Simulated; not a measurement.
Geometry relaxation, with input and output: GeH$_{2}$O$_{2}$ (charge +1)

The run: geometry relaxation of GeH$_{2}$O$_{2}$, charge +1, multiplicity 2. Method and program: HF/STO-3G, UHF.

The geometry was optimised with HF/STO-3G. Figures and captions count atoms from 1; the log counts them from 0 in places.

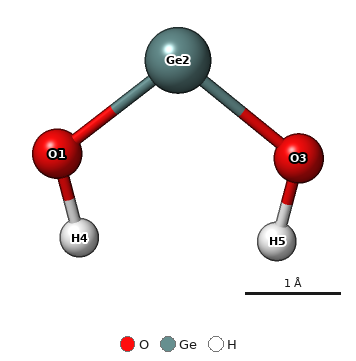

The structure as given in the input (ball-and-stick view, seen at an oblique angle; atoms are numbered from 1 in the order of the input). Sticks mark near contacts.

## The input
```yaml
crystal:
  periodic: [false, false, false]
  atoms:
    - {symbol: O, position_ang: [-1.228775, -0.107826, -0.330263]}
    - {symbol: Ge, position_ang: [-0.312141, -0.883918, 0.844123]}
    - {symbol: O, position_ang: [1.165272, -0.146886, 0.534689]}
    - {symbol: H, position_ang: [-0.766040, 0.548488, -0.898576]}
    - {symbol: H, position_ang: [1.191684, 0.516542, -0.191272]}
basis:
  gaussian:
    orbitals: STO-3G
total_charge: 1
magnetization:
  spin_polarized: true
  initial_magnetization: 1
hamiltonian:
  xc: hf
relax: {}
```

Hardware: 1 thread of Arm Neoverse V1, 24 GiB of memory available, shared host.

Launched with:
```bash
dft run run.yaml --threads 1 --pin off --max-ram 3480MiB --events-out events.jsonl --progress --plain --runs-dir runs
```

## What the program printed
```
The last accepted step is kept in runs//last_step.txt (removed where the run ends without a failure and the disk answers)
Functional definition: HF
  name "HF"
  exchange = exact_x
  correlation = 0
372 factors; integrals over basis functions are off by at most 1.0e-5 eV
mean field evaluation 1: about -59869.2861 eV, gradient 2.7e1 eV
mean field evaluation 2: about -59869.3360 eV, gradient 2.7e1 eV
mean field evaluation 4: about -59874.8959 eV, gradient 1.4e0 eV
mean field evaluation 8: about -59874.9345 eV, gradient 4.4e-4 eV
mean field evaluation 16: about -59873.7814 eV, gradient 5.1e-2 eV
mean field evaluation 32: about -59874.2181 eV, gradient 6.5e-2 eV
mean field evaluation 64: about -59874.2194 eV, gradient 9.3e-5 eV
mean field -59874.93096315 eV, -2200.3631282101 hartree, gradient 5.8e-5 eV, S^2 0.759522; 2 other end points of the search recorded, 0 dependent functions left out
the calculation of the forces begins
reference -59874.93096315 eV, -2200.3631282101 hartree; 25, 24 occupied and 5, 6 virtual orbitals, 372 factors
relax step   1: F+E_penalty+E_count = -59874.93096315 eV  Δ(F+E_penalty+E_count) = +0.000e0 eV  max|allowed force component| = 2.721e0 eV/Å  Δτ_max = 0.0000 Å  (301 SCF iters, accepted)
these checks for a lower state are left out or cut short: starts, cluster_reference, orbital_swaps, neighbouring_geometries, increment
372 factors; integrals over basis functions are off by at most 1.2e-5 eV
mean field -59875.36669031 eV, -2200.3791408876 hartree, gradient 1.2e-5 eV, S^2 0.757428; 1 other end points of the search recorded, 0 dependent functions left out
the calculation of the forces begins
reference -59875.36669031 eV, -2200.3791408876 hartree; 25, 24 occupied and 5, 6 virtual orbitals, 372 factors
relax step   2: F+E_penalty+E_count = -59875.36669031 eV  Δ(F+E_penalty+E_count) = -4.357e-1 eV  max|allowed force component| = 1.341e0 eV/Å  Δτ_max = 0.1907 Å  (46 SCF iters, accepted)
these checks for a lower state are left out or cut short: starts, cluster_reference, orbital_swaps, neighbouring_geometries, increment
372 factors; integrals over basis functions are off by at most 1.3e-5 eV
mean field -59875.47755005 eV, -2200.3832149080 hartree, gradient 1.0e-5 eV, S^2 0.756769; 0 other end points of the search recorded, 0 dependent functions left out
the calculation of the forces begins
reference -59875.47755005 eV, -2200.3832149080 hartree; 25, 24 occupied and 5, 6 virtual orbitals, 372 factors
relax step   3: F+E_penalty+E_count = -59875.47755005 eV  Δ(F+E_penalty+E_count) = -1.109e-1 eV  max|allowed force component| = 5.862e-1 eV/Å  Δτ_max = 0.1052 Å  (35 SCF iters, accepted)
these checks for a lower state are left out or cut short: starts, cluster_reference, orbital_swaps, neighbouring_geometries, increment
372 factors; integrals over basis functions are off by at most 1.3e-5 eV
mean field -59875.52138521 eV, -2200.3848258205 hartree, gradient 1.1e-5 eV, S^2 0.756668; 0 other end points of the search recorded, 0 dependent functions left out
the calculation of the forces begins
reference -59875.52138521 eV, -2200.3848258205 hartree; 25, 24 occupied and 5, 6 virtual orbitals, 372 factors
relax step   4: F+E_penalty+E_count = -59875.52138521 eV  Δ(F+E_penalty+E_count) = -4.384e-2 eV  max|allowed force component| = 4.672e-1 eV/Å  Δτ_max = 0.0958 Å  (35 SCF iters, accepted)
these checks for a lower state are left out or cut short: starts, cluster_reference, orbital_swaps, neighbouring_geometries, increment
372 factors; integrals over basis functions are off by at most 1.3e-5 eV
mean field evaluation 96: about -59875.5428 eV, gradient 5.8e-5 eV
mean field -59875.54277624 eV, -2200.3856119262 hartree, gradient 1.1e-5 eV, S^2 0.756749; 0 other end points of the search recorded, 0 dependent functions left out
the calculation of the forces begins
reference -59875.54277624 eV, -2200.3856119262 hartree; 25, 24 occupied and 5, 6 virtual orbitals, 372 factors
relax step   5: F+E_penalty+E_count = -59875.54277624 eV  Δ(F+E_penalty+E_count) = -2.139e-2 eV  max|allowed force component| = 2.938e-1 eV/Å  Δτ_max = 0.0760 Å  (35 SCF iters, accepted)
these checks for a lower state are left out or cut short: starts, cluster_reference, orbital_swaps, neighbouring_geometries, increment
372 factors; integrals over basis functions are off by at most 1.3e-5 eV
mean field -59875.55054570 eV, -2200.3858974486 hartree, gradient 1.1e-5 eV, S^2 0.756903; 0 other end points of the search recorded, 0 dependent functions left out
the calculation of the forces begins
reference -59875.55054570 eV, -2200.3858974486 hartree; 25, 24 occupied and 5, 6 virtual orbitals, 372 factors
relax step   6: F+E_penalty+E_count = -59875.55054570 eV  Δ(F+E_penalty+E_count) = -7.769e-3 eV  max|allowed force component| = 1.378e-1 eV/Å  Δτ_max = 0.0354 Å  (27 SCF iters, accepted)
these checks for a lower state are left out or cut short: starts, cluster_reference, orbital_swaps, neighbouring_geometries, increment
372 factors; integrals over basis functions are off by at most 1.3e-5 eV
mean field -59875.55297697 eV, -2200.3859867961 hartree, gradient 1.1e-5 eV, S^2 0.757094; 0 other end points of the search recorded, 0 dependent functions left out
the calculation of the forces begins
reference -59875.55297697 eV, -2200.3859867961 hartree; 25, 24 occupied and 5, 6 virtual orbitals, 372 factors
relax step   7: F+E_penalty+E_count = -59875.55297697 eV  Δ(F+E_penalty+E_count) = -2.431e-3 eV  max|allowed force component| = 2.507e-2 eV/Å  Δτ_max = 0.0124 Å  (27 SCF iters, accepted)
these checks for a lower state are left out or cut short: starts, cluster_reference, orbital_swaps, neighbouring_geometries, increment
372 factors; integrals over basis functions are off by at most 1.3e-5 eV
mean field -59875.55307807 eV, -2200.3859905114 hartree, gradient 1.4e-5 eV, S^2 0.757085; 0 other end points of the search recorded, 0 dependent functions left out
the calculation of the forces begins
reference -59875.55307807 eV, -2200.3859905114 hartree; 25, 24 occupied and 5, 6 virtual orbitals, 372 factors
relax step   8: F+E_penalty+E_count = -59875.55307807 eV  Δ(F+E_penalty+E_count) = -1.011e-4 eV  max|allowed force component| = 6.538e-3 eV/Å  Δτ_max = 0.0076 Å  (29 SCF iters, accepted)
372 factors; integrals over basis functions are off by at most 1.3e-5 eV
mean field evaluation 128: about -59870.9067 eV, gradient 2.4e1 eV
```

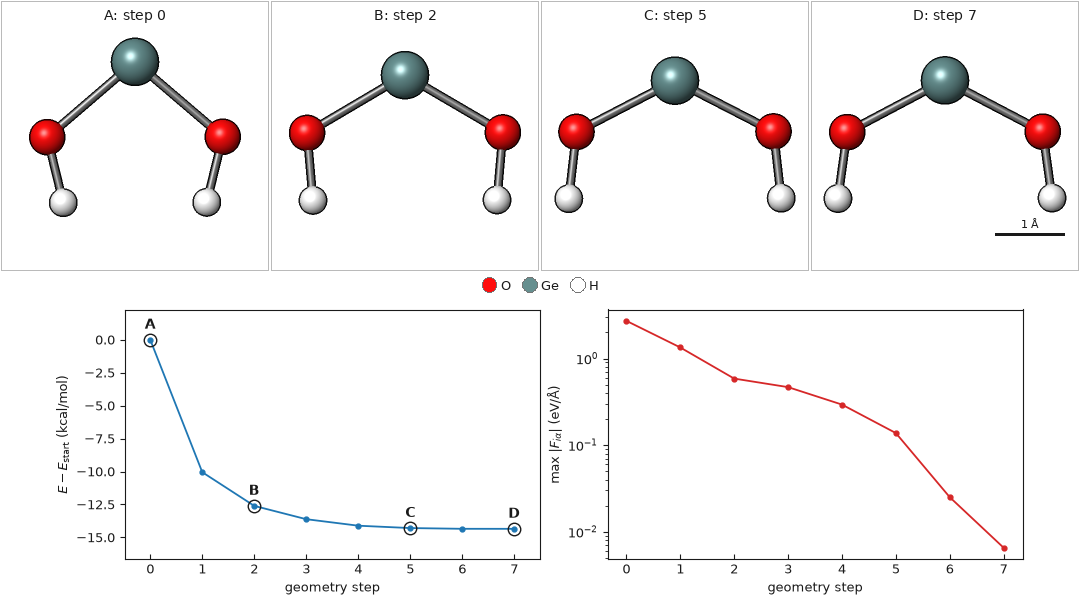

Frames of the relaxation (ball-and-stick view, seen on its broad side) above the curves, on which the letters mark them (the first geometry is step 0 here and step 1 in the log).

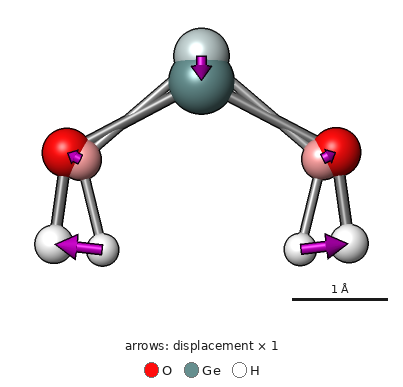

Start (faint) and end (solid) with the displacements as pink arrows, at true length (ball-and-stick view, seen on its broad side). The two geometries are laid on each other by the best rigid fit. The largest moves after the best rigid fit, 0.52 Å, are those of H4 and H5. Largest moves by element: H 0.52 Å, Ge 0.27 Å, O 0.16 Å. Distances before and after: Ge2–O3 1.680 → 1.605 Å, O1–H4 0.984 → 0.978 Å. Among the angles that change: O1–Ge2–O3 98.5° → 124.1°, Ge2–O3–H5 117.1° → 125.8°. Over 7 geometry steps the energy falls by 14.3 kcal/mol. Largest force component: 2.7 eV/Å at the start, 0.0065 eV/Å at the end. (Atoms are counted from 1 in the order of the input.)

```
mean field -59875.55307807 eV, -2200.3859905114 hartree, gradient 1.5e-5 eV, S^2 0.757085; 1 other end points of the search recorded, 0 dependent functions left out
the calculation of the forces begins
reference -59875.55307807 eV, -2200.3859905114 hartree; 25, 24 occupied and 5, 6 virtual orbitals, 372 factors
Total energy: -59875.55307807 eV, -2200.3859905114 hartree
Atom 0 at    -1.384429    -0.156505    -0.329767 Å, force     0.003012     0.003330    -0.002656 eV/Å
Atom 1 at    -0.242955    -0.697228     0.661058 Å, force     0.001978     0.005316    -0.005210 eV/Å
Atom 2 at     1.283198    -0.200032     0.634023 Å, force    -0.000525     0.003390    -0.003936 eV/Å
Atom 3 at    -1.263208     0.513910    -1.030901 Å, force    -0.000458    -0.006043     0.006538 eV/Å
Atom 4 at     1.657394     0.466256     0.024287 Å, force    -0.004008    -0.005992     0.005263 eV/Å
Dipole moment:     0.079318     0.214012    -0.209876 e Å
```

## Trajectory as extended XYZ (Å, eV, eV/Å), 8 frames, from step=1 to step=8
```
5
Properties=species:S:1:pos:R:3:forces:R:3 step=1 energy=-59874.93096
O    -1.2288   -0.1078   -0.3303   -0.9863  -1.2197   1.0127
Ge   -0.3121   -0.8839    0.8441    1.0083   2.7208  -2.6681
O     1.1653   -0.1469    0.5347    0.0759  -1.2370   1.3964
H    -0.7660    0.5485   -0.8986    0.0440  -0.1335   0.1630
H     1.1917    0.5165   -0.1913   -0.1418  -0.1306   0.0960
5
Properties=species:S:1:pos:R:3:forces:R:3 step=2 energy=-59875.36669
O    -1.3438   -0.1327   -0.3422    0.3700  -0.6424   0.8386
Ge   -0.2816   -0.8016    0.7634    0.4968   1.3406  -1.3146
O     1.2606   -0.1752    0.5988   -0.8388  -0.6227   0.4019
H    -0.9497    0.5368   -0.9487   -0.1221  -0.0360  -0.0020
H     1.3645    0.4990   -0.1126    0.0941  -0.0395   0.0761
5
Properties=species:S:1:pos:R:3:forces:R:3 step=3 energy=-59875.47755
O    -1.3835   -0.1489   -0.3379    0.5849  -0.0114   0.2133
Ge   -0.2626   -0.7502    0.7130    0.1213   0.3272  -0.3209
O     1.2879   -0.1925    0.6273   -0.5862   0.0078  -0.2098
H    -1.0512    0.5294   -0.9754   -0.3227  -0.1575   0.0638
H     1.4594    0.4885   -0.0683    0.2027  -0.1661   0.2536
5
Properties=species:S:1:pos:R:3:forces:R:3 step=4 energy=-59875.52139
O    -1.3991   -0.1574   -0.3338    0.4672   0.2160  -0.0789
Ge   -0.2510   -0.7188    0.6822   -0.0140  -0.0377   0.0370
O     1.2971   -0.2014    0.6403   -0.3025   0.2286  -0.3570
H    -1.1433    0.5239   -1.0009   -0.2732  -0.2002   0.1280
H     1.5464    0.4801   -0.0291    0.1224  -0.2066   0.2710
5
Properties=species:S:1:pos:R:3:forces:R:3 step=5 energy=-59875.54278
O    -1.4007   -0.1602   -0.3312    0.2565   0.2348  -0.1720
Ge   -0.2436   -0.6989    0.6627   -0.0642  -0.1732   0.1699
O     1.2966   -0.2042    0.6433   -0.0805   0.2403  -0.2938
H    -1.2168    0.5180   -1.0195   -0.1578  -0.1492   0.1112
H     1.6146    0.4718    0.0034    0.0459  -0.1526   0.1848
5
Properties=species:S:1:pos:R:3:forces:R:3 step=6 energy=-59875.55055
O    -1.3956   -0.1589   -0.3310    0.1378   0.0940  -0.0569
Ge   -0.2419   -0.6944    0.6583   -0.0324  -0.0875   0.0858
O     1.2925   -0.2027    0.6402   -0.0669   0.0974  -0.1308
H    -1.2511    0.5148   -1.0278   -0.0573  -0.0513   0.0372
H     1.6461    0.4676    0.0190    0.0188  -0.0526   0.0647
5
Properties=species:S:1:pos:R:3:forces:R:3 step=7 energy=-59875.55298
O    -1.3835   -0.1564   -0.3296    0.0065   0.0064  -0.0048
Ge   -0.2439   -0.6997    0.6635    0.0093   0.0251  -0.0246
O     1.2824   -0.1999    0.6336   -0.0018   0.0065  -0.0078
H    -1.2559    0.5149   -1.0294   -0.0057  -0.0190   0.0191
H     1.6508    0.4674    0.0207   -0.0084  -0.0189   0.0181
5
Properties=species:S:1:pos:R:3:forces:R:3 step=8 energy=-59875.55308
O    -1.3844   -0.1565   -0.3298    0.0030   0.0033  -0.0027
Ge   -0.2430   -0.6972    0.6611    0.0020   0.0053  -0.0052
O     1.2832   -0.2000    0.6340   -0.0005   0.0034  -0.0039
H    -1.2632    0.5139   -1.0309   -0.0005  -0.0060   0.0065
H     1.6574    0.4663    0.0243   -0.0040  -0.0060   0.0053
```

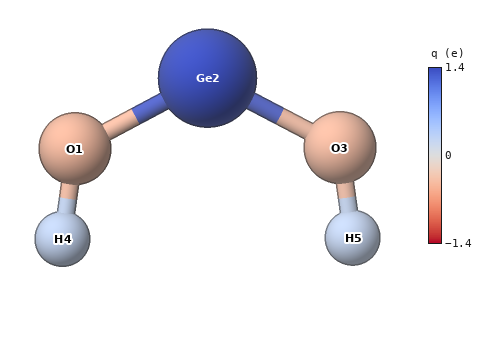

Mulliken charges, as the colour of each atom (ball-and-stick view, seen on its broad side; atoms are numbered from 1 in the order of the input; Mulliken charges depend strongly on the basis). By element: O −0.46, Ge +1.35 and H +0.28 e.

## Key numbers

| quantity | value |
| --- | --- |
| outcome | converged |
| total energy | −2200.385991 hartree |
| basis functions | 30 |
| largest force | 0.009 eV/Å |
| ⟨S²⟩ | 0.757 |
| SCF solution under orbital rotations | stable |
| wall time | 5.7 s |
| peak memory | 0.089 GiB |
